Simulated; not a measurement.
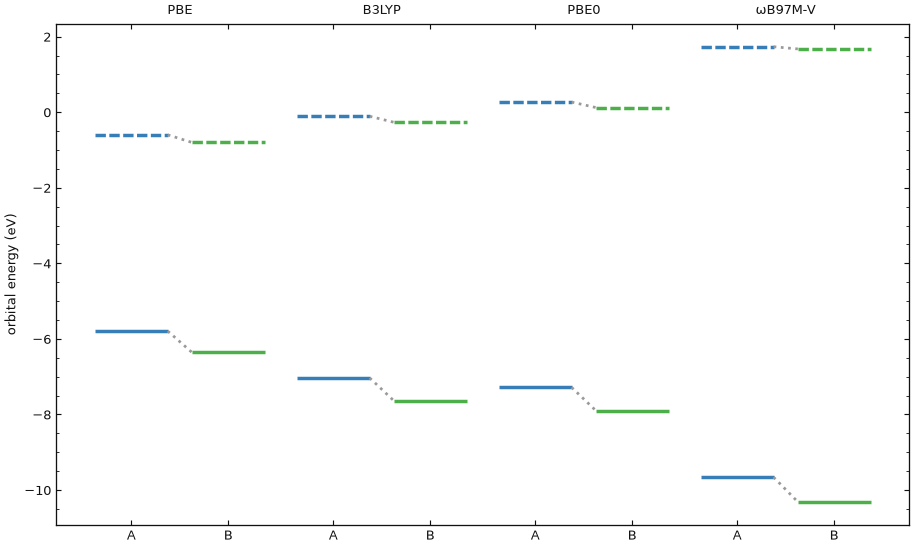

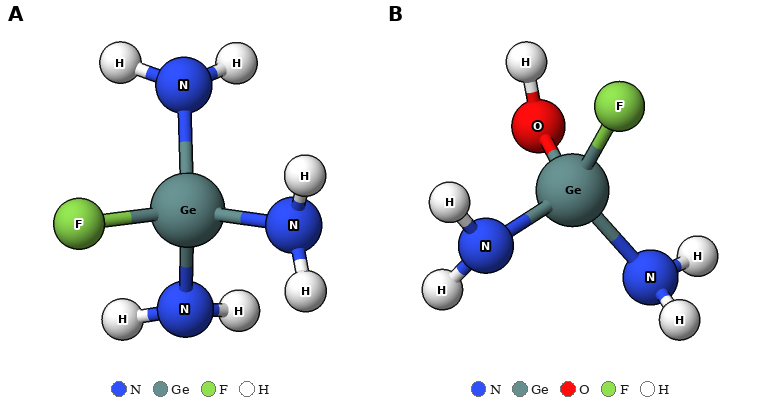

One change: A, GeN₃H₆F (SMILES [NH2][Ge]([NH2])([NH2])[F]), becomes B, GeN₂H₅OF (SMILES [NH2][Ge]([NH2])([OH])[F]). NH₂ on Ge is replaced by OH. HOMO (solid) and LUMO (dashed) computed in def2-TZVPP at PBE0-D4/def2-TZVP geometries, both minima by their frequencies, gas phase. Empty levels above zero depend strongly on the basis.

What does the change do to HOMO and LUMO?

Answer. PBE: the HOMO falls by 0.57 eV, the LUMO falls by 0.20 eV, and the separation goes from 5.19 to 5.56 eV. B3LYP: the HOMO falls by 0.61 eV, the LUMO falls by 0.16 eV, and the separation goes from 6.92 to 7.37 eV. PBE0: the HOMO falls by 0.62 eV, the LUMO falls by 0.15 eV, and the separation goes from 7.55 to 8.02 eV. ωB97M-V: the HOMO falls by 0.65 eV, the LUMO falls by 0.06 eV, and the separation goes from 11.39 to 11.99 eV.

Do the functionals agree on the effect?

Answer. They agree on the direction for both levels; the HOMO shift lies between −0.65 and −0.57 eV and the LUMO shift between −0.20 and −0.06 eV, while the separations themselves differ by up to 6.4 eV between functionals.
